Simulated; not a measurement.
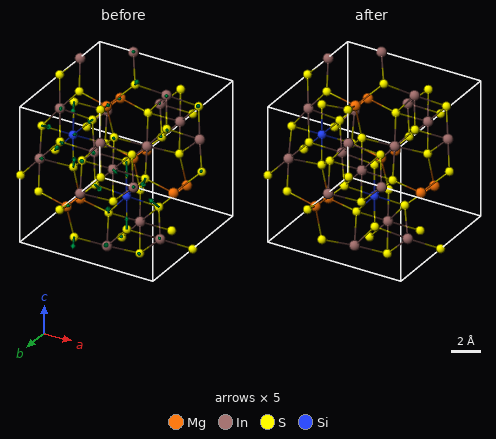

The structure of a defect cell of composition Mg8In14S32Si2 before (left) and after (right) a relaxation, at one scale. The green arrows give the displacements, 5 times their true length.

The picture is a ball-and-stick view of the cell of the calculation (origin shifted), seen from a free direction.

The atoms of the start lie slightly off their symmetric places, so part of the fall in energy undoes that.

All numbers below come from DFT, PBEsol, PAW, plane waves. (plane-wave cutoff 420 eV; k-point mesh 1 × 1 × 1; mesh shifted by (0.25, 0.25, 0.25); collinear spin; atoms relaxed in a fixed cell; force threshold 0.03 eV/Å; at most 80 steps)

> Summarise the run.

The largest moves, 0.24 Å, are those of S atoms. Largest moves by element: S 0.24 Å, In 0.10 Å, Mg 0.08 Å, Si 0.07 Å. The lattice vectors keep their values. Some distances before and after: S–Si 2.676 → 2.418 Å, S–Si 2.690 → 2.435 Å, S–Si 2.650 → 2.432 Å, S–Si 2.648 → 2.452 Å. Bond angles that change, for instance: S–In–S 89.1° → 80.4°, Mg–S–Si 121.0° → 129.6°, Mg–S–In 125.4° → 117.1°. Over 5 geometry steps the energy falls by 1.265 eV per cell of the calculation. The largest force component goes from 1 to 0.027 eV/Å. The program noted that the starting moments weren't kept.

The PBEsol relaxation behind this (56 atoms in its input) took 7.1 s (wall time) on one NVIDIA GB200 GPU, with 8 threads of Arm Neoverse V2. The command was `dft run in.yaml --threads 8 --pin off --max-ram 118750MiB --runs-dir r --events-out ev --progress --plain --backend cuda --devices 0, --max-vram 170GiB`. The host was shared with other jobs. The program was a development build.
